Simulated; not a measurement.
CoPb$_{3}$

Input file:

```
crystal:
  lattice:
    - [4.3810342346, 0.0, 0.0]
    - [0.0, 4.3810342346, 0.0]
    - [0.0, 0.0, 4.3810342346]
  atoms:
    - { symbol: Pb, position: [0.0, 0.5, 0.5] }
    - { symbol: Pb, position: [0.5, 0.0, 0.5] }
    - { symbol: Pb, position: [0.5, 0.5, 0.0] }
    - { symbol: Co, position: [0.0, 0.0, 0.0], spin: 2.0 }
basis:
  ecutwfc: 420
kpoints:
  mp_grid: { grid: [10, 10, 10] }
hamiltonian:
  xc: pbesol
scf:
  occupations: { method: gaussian, width: 0.1 }
  lower_state_search: "off"
output:
  forces: true
  stress: true
  eigenvalues: true
  populations: true
  write_density: true
  write_potential: true
  elf: true
  volumetric_format: npy
magnetization:
  spin_polarized: true
```

Launched as:

```sh
dft run input.yaml --threads 1 --pin off --max-ram 2560MiB --backend cpu --events-out ev --progress --plain --runs-dir out
```

Below, planes, directions and counts refer to the conventional cell (a = 4.38 Å, b = 4.38 Å, c = 4.38 Å, α = 90.00°, β = 90.00°, γ = 90.00°).

Space group Pm-3m; started from the Cu3Au (L1_2) prototype, which need not be the ambient phase; computed pressure about 12 GPa in this cell; spin-polarised.

Method: DFT PBEsol, scalar-relativistic, plane waves, PAW.

What can the converged valence pseudo-density, electron localisation function and spin density tell about the bonding?

Co–Pb (3.10 Å): ρ at the midpoint is about 0.18 e/Å³; the ELF is about 0.25 at the midpoint; no localised pair shows between them.
The largest spin moments sit on Co: +1.3 μB in one cell of 4 atoms: parallel main moments, as they must be, since the calculation's own cell holds one magnetic site. The cell of the calculation (4 atoms) carries 1.2 μB of net spin moment.

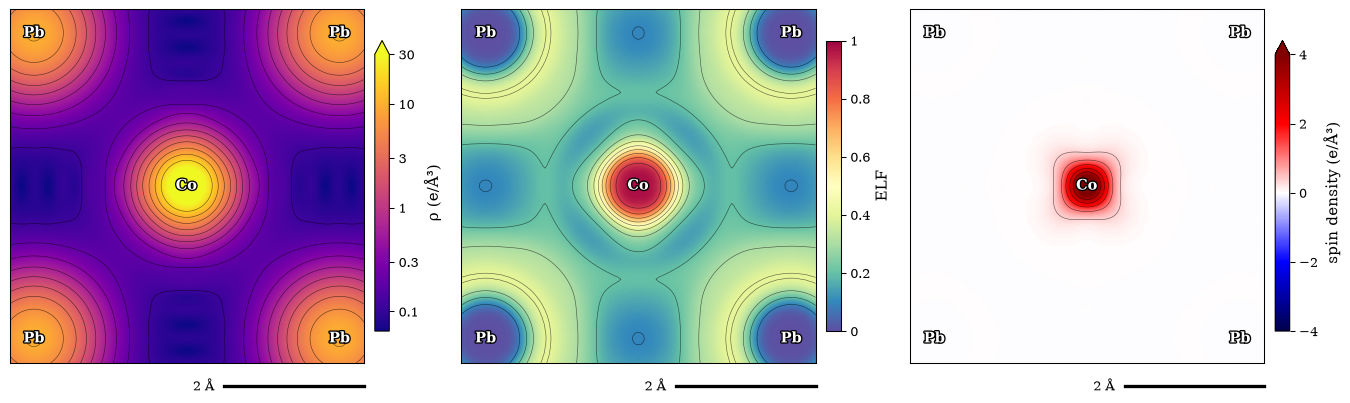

Computed valence pseudo-density, electron localisation function and spin density on the (001) plane of the conventional cell, in this order. 

Core electrons are frozen (PAW), and the valence fields are smoothed inside the atomic spheres.

The PBEsol single point behind this (4 atoms in its input) needed 24 s on one thread of Intel Xeon 6975P-C (Granite Rapids), with a peak memory of 0.55 GiB. The host was shared with other jobs. The program was a development build.
